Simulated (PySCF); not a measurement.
## NMR shielding calculation of C2H6BNO2Si

- system: C2H6BNO2Si, SMILES N#CC[SiH2]B(O)O
- method: GIAO HSE06/pcSseg-1 NMR shielding, non-relativistic, gas phase (PySCF 2.14.0)

The geometry comes from this level: GFN1-xTB. Figures and captions count atoms from 1; the log counts them from 0 in places.

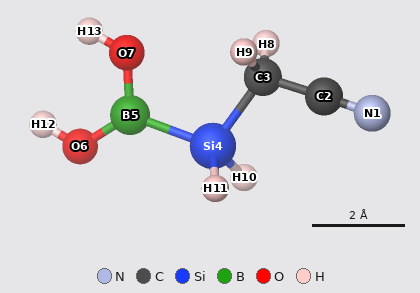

Figure 1. The structure as given in the input (ball-and-stick view, seen at a tilt; atoms are numbered from 1 in the order of the input).

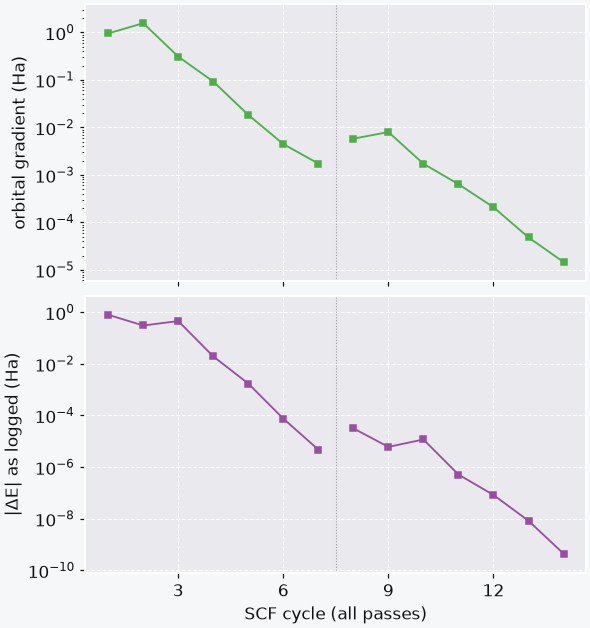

Figure 2. Convergence of the self-consistent field: orbital gradient and size of the energy change against the SCF cycle. The dotted line marks the change from a coarse to the final integration grid. The first 7 cycles use a coarse grid, the final grid takes over at cycle 8, and the field converges after 14 cycles in all.

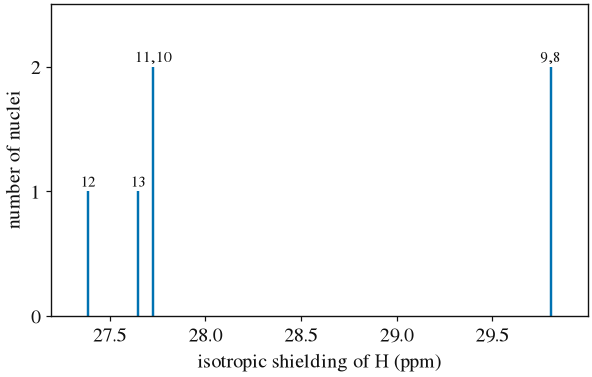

Figure 3. Isotropic shieldings of the hydrogen nuclei in this fixed geometry, labelled by atom number; shielding grows to the right, so chemical shift grows to the left. The least shielded is H12 (27.4 ppm), the most shielded H8 (29.8 ppm).

The input that produced these results follows, with the program's output.

**The input**
```
{"job": {"xc": "HSE06", "basis": "pcSseg-1", "kind": "nmr", "pop": false}, "charge": 0, "multiplicity": 1}
N     -3.894639     0.028752    -0.360601
C     -2.805016    -0.289289    -0.182831
C     -1.414976    -0.651006     0.032368
Si    -0.259653     0.864561    -0.259672
B      1.611715     0.278877     0.070210
O      2.777676     0.987400    -0.063202
O      1.643021    -1.042756     0.489674
H     -1.171653    -1.490902    -0.634903
H     -1.318211    -1.049843     1.052930
H     -0.528544     1.352158    -1.609855
H     -0.733772     1.931137     0.618175
H      3.608255     0.548461     0.139600
H      2.481410    -1.467062     0.690380
```

The first line tells a small driver script what to run in PySCF; the rest is the geometry in Å.

Command:
```bash
OMP_NUM_THREADS=1 python <driver script> task.json out
```

**The program's output**
```
coarse grid: 11840 points
cycle   1  E = -598.7488142025  dE =  7.913e-01  |g| = 9.474e-01  |ddm| = 3.303e+00
cycle   2  E = -598.4444242294  dE =  3.044e-01  |g| = 1.559e+00  |ddm| = 1.771e+00
cycle   3  E = -598.8964184776  dE = -4.520e-01  |g| = 3.088e-01  |ddm| = 1.242e+00
cycle   4  E = -598.9156808595  dE = -1.926e-02  |g| = 9.206e-02  |ddm| = 2.481e-01
cycle   5  E = -598.9173926840  dE = -1.712e-03  |g| = 1.831e-02  |ddm| = 7.573e-02
cycle   6  E = -598.9174673887  dE = -7.470e-05  |g| = 4.448e-03  |ddm| = 1.753e-02
cycle   7  E = -598.9174720900  dE = -4.701e-06  |g| = 1.733e-03  |ddm| = 4.163e-03
final grid: 111192 points
cycle   8  E = -598.9760350497  dE = -3.136e-05  |g| = 5.780e-03  |ddm| = 2.340e-02
cycle   9  E = -598.9760290429  dE =  6.007e-06  |g| = 7.966e-03  |ddm| = 8.884e-03
cycle  10  E = -598.9760406725  dE = -1.163e-05  |g| = 1.715e-03  |ddm| = 5.384e-03
cycle  11  E = -598.9760411811  dE = -5.085e-07  |g| = 6.377e-04  |ddm| = 1.426e-03
cycle  12  E = -598.9760412633  dE = -8.225e-08  |g| = 2.087e-04  |ddm| = 5.232e-04
cycle  13  E = -598.9760412716  dE = -8.211e-09  |g| = 4.826e-05  |ddm| = 1.586e-04
cycle  14  E = -598.9760412720  dE = -4.377e-10  |g| = 1.464e-05  |ddm| = 3.907e-05
converged SCF energy = -598.9760412720

GIAO shielding tensors (ppm)
atom      isotropic    diamagn.    paramagn.     s11        s22        s33       span
  0 N      -31.469     338.962    -370.431   -205.657   -191.597    302.848    508.505
  1 C       61.995     257.695    -195.700    -57.088    -50.371    293.443    350.530
  2 C      187.237     252.718     -65.481    177.330    178.279    206.101     28.770
  3 Si     420.389     880.432    -460.042    379.847    399.273    482.048    102.201
  4 B       69.351     200.621    -131.271     49.190     64.997     93.864     44.674
  5 O      187.993     384.565    -196.572     75.740    236.057    252.182    176.442
  6 O      177.024     391.172    -214.147     67.680    221.038    242.355    174.675
  7 H       29.826      29.407       0.419     24.335     29.233     35.911     11.577
  8 H       29.785      29.451       0.334     24.235     29.243     35.877     11.642
  9 H       27.733      29.051      -1.318     24.163     26.507     32.529      8.367
 10 H       27.720      29.060      -1.339     24.202     26.476     32.483      8.281
 11 H       27.388      29.967      -2.579     22.623     22.943     36.598     13.975
 12 H       27.650      31.668      -4.017     22.643     23.084     37.224     14.580
```

**Summary**

```csv
quantity,value
outcome,converged
total energy,−598.976041 hartree
HOMO,−8.15 eV
LUMO,−0.97 eV
dipole moment,7.62 D
"isotropic shielding, N",−31.5 ppm
"isotropic shielding, C",62.0 to 187.2 ppm
"isotropic shielding, Si",420.4 ppm
"isotropic shielding, B",69.4 ppm
"isotropic shielding, O",177.0 to 188.0 ppm
hardware,"1 CPU thread, shared host"
wall time,29 s
peak memory,0.82 GiB
```

Hardware: one thread of Arm Neoverse V1. The machine was shared with other jobs.
